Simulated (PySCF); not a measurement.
**C₃H₁₀N₂Si: density, localisation and related maps**

Input file:

```
{"job": {"kind": "uv", "xc": "B3LYP", "basis": "def2-SVPD", "nstates": 8, "ntriplets": 3}, "charge": 0, "multiplicity": 1}
Si     2.071114    -0.261800     0.585619
N      0.772334     0.174081    -0.465809
C     -0.195328     1.217411    -0.178012
C     -1.474528     0.468967     0.246398
C     -1.178973    -0.981731    -0.202517
N      0.038559    -0.915565    -1.006399
H      2.774831     1.002756     0.808660
H      2.820707    -1.243940    -0.185143
H      1.703005    -0.821894     1.897450
H      0.181042     1.892188     0.586940
H     -0.378600     1.793261    -1.095770
H     -2.355125     0.874561    -0.249735
H     -1.627178     0.521350     1.322656
H     -1.992023    -1.431482    -0.771156
H     -0.963447    -1.612374     0.664104
H     -0.203990    -0.666845    -1.968697
```

Launched as:

```sh
OMP_NUM_THREADS=1 python probes_run.py task.json out
```

Geometry: GFN2-xTB.

These are results of B3LYP/def2-SVPD, SCF density, gas phase in PySCF, not measurements.

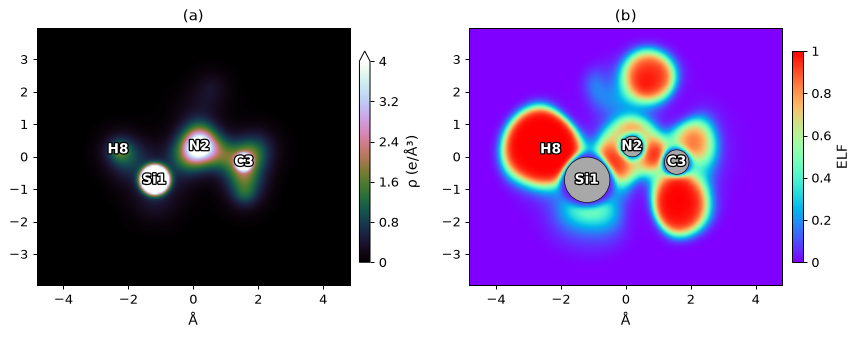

Figure 1. (a) total electron density; (b) ELF on the plane of atoms Si1, N2 and C3. Grey discs cover the atomic cores in the ELF map.

Q: What do the fields say about this system?

A: Atoms in the plane: Si, N, C and H. C–N (1.45 Å): ρ is about 1.9 e/Å³ halfway; the ELF peaks at about 0.95 between the atoms: localised, covalent bonding. Si–N (1.73 Å): the density is about 1.1 e/Å³ at the midpoint; the ELF peaks at about 0.90 between the atoms; a polar covalent bond. Si–H (1.46 Å): ρ is about 0.81 e/Å³ halfway; the ELF climbs to about 1 towards the hydrogen, as it does in any bond to H.

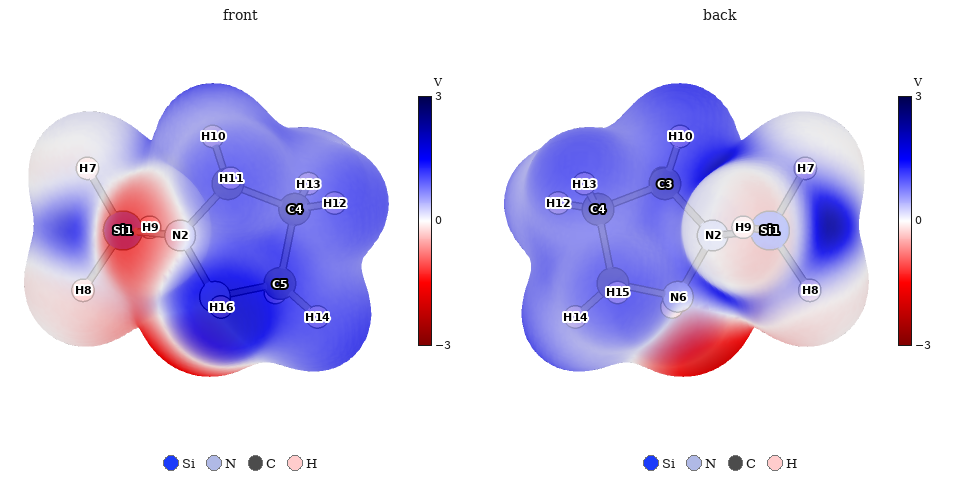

Figure 2. The electrostatic potential painted on the density surface at 0.004 e/bohr³, seen from the front and from behind; the colour scale runs from red (negative) to blue (positive).

Q: Which sites attract a positive test charge, and which a negative one?

A: A positive charge is drawn to the negative regions and a negative charge to the positive ones. The most negative region (about −1.8 V, or −42 kcal/mol for a unit charge) lies over N6, the most positive (about +2.0 V, or +46 kcal/mol for a unit charge) over Si1. N6 is a likely acceptor of a hydrogen bond.

Q: What dipole moment does the calculation give?

A: Its dipole moment is 1.98 D.

Run time: the TDDFT B3LYP/def2-SVPD run behind this (16 atoms in its input) took 29 s of wall time on one thread of Arm Neoverse V2, with a peak memory of 0.83 GiB. The host was shared with other jobs.
